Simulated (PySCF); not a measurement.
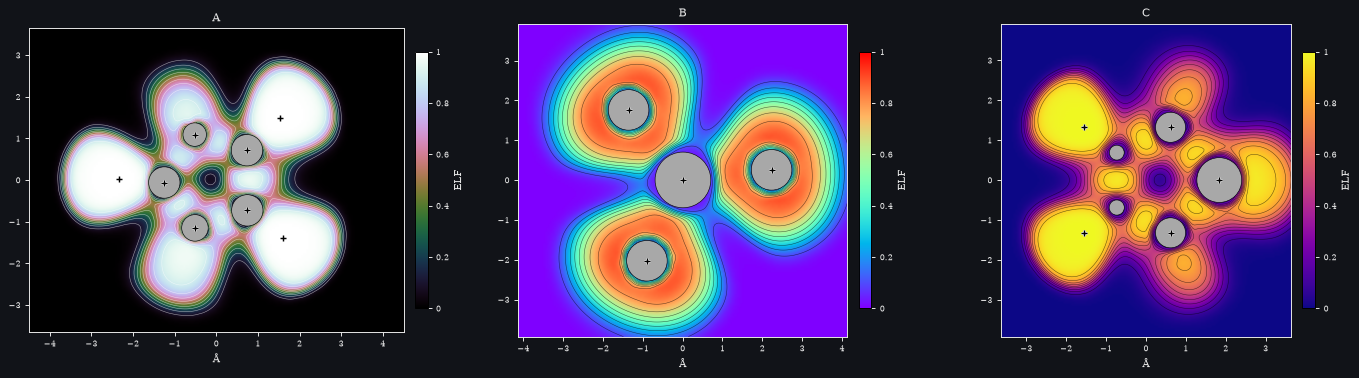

The ELF of 3 systems, each on a plane through atoms (crosses mark nuclei in the plane; grey discs cover the cores).

All numbers below come from DFT single point, gas phase, functional wB97X (PySCF 2.14.0, density-fitted response routines).

System 1: C$_{4}$H$_{8}$S (charge +1, doublet), the plane of atoms C3, S4 and C5. Geometry: PBE0-D3(BJ)/def2-SVP.

```xyz
13

C     0.5491   -0.8608   -0.2907
C    -0.8534   -0.5842    0.2372
C    -1.1661    0.8686   -0.1054
S     0.3715    1.7929    0.0489
C     1.4114    0.3249    0.1296
H     0.9719   -1.7939    0.1085
H     0.5466   -0.9457   -1.3891
H    -1.6090   -1.2470   -0.2085
H    -0.8976   -0.7247    1.3290
H    -1.4610    1.0098   -1.1666
H    -1.9342    1.3734    0.5044
H     1.7278    0.2762    1.1927
H     2.3230    0.5155   -0.4616
```

System 2: Cl$_{3}$H$_{2}$Si (charge −1), the plane of atoms Cl3, Si2 and Cl4. Geometry: PBE0-D3(BJ)/ma-def2-SVP.

```yaml
atoms:
  - { symbol: Cl, position_ang: [-1.1082, 1.8972, -0.6046] }
  - { symbol: Si, position_ang: [0.0324, 0.0211, -0.2425] }
  - { symbol: Cl, position_ang: [-1.1117, -1.8523, 0.0995] }
  - { symbol: Cl, position_ang: [2.2724, 0.0062, -0.2183] }
  - { symbol: H, position_ang: [0.0339, 0.2992, 1.2188] }
  - { symbol: H, position_ang: [0.0617, -0.2486, -1.7051] }
```

System 3: C$_{3}$H$_{3}$NO (SMILES [CH]1C=[O+]C=N1) (charge +1, doublet), the molecular plane. Geometry: PBE0-D3(BJ)/def2-SVP.

```xyz
8

C    -0.3943   -0.3087    0.9023
C    -0.3559    0.9513    0.1960
O     0.2887    0.7414   -0.9259
C     0.6303   -0.5787   -0.9143
N     0.2317   -1.2159    0.1652
H    -0.8501   -0.5168    1.8749
H    -0.7336    1.9555    0.4104
H     1.1834   -0.9625   -1.7766
```

Which map belongs to which system?

Answer. Panel A is system 3, C$_{3}$H$_{3}$NO: the plane holds C, O, N and H. C–O (1.31 Å): the ELF peaks at about 0.90 between the atoms (a shared but strongly polarised pair). Panel B is system 2, Cl$_{3}$H$_{2}$Si: the plane holds Cl and Si. Si–Cl (2.22 Å): the ELF peaks at about 0.85 between the atoms, as expected for a polar covalent bond. Panel C is system 1, C$_{4}$H$_{8}$S: the plane holds C, S and H. C–S (1.80 Å): the ELF peaks at about 0.95 between the atoms; a shared electron pair.

Time and hardware: 3 timed runs behind this (inputs of 6 to 13 atoms) took 7.3 to 30 s of wall time each, on one thread of AMD EPYC 9R45 or Arm Neoverse V2. The hosts were shared with other jobs.
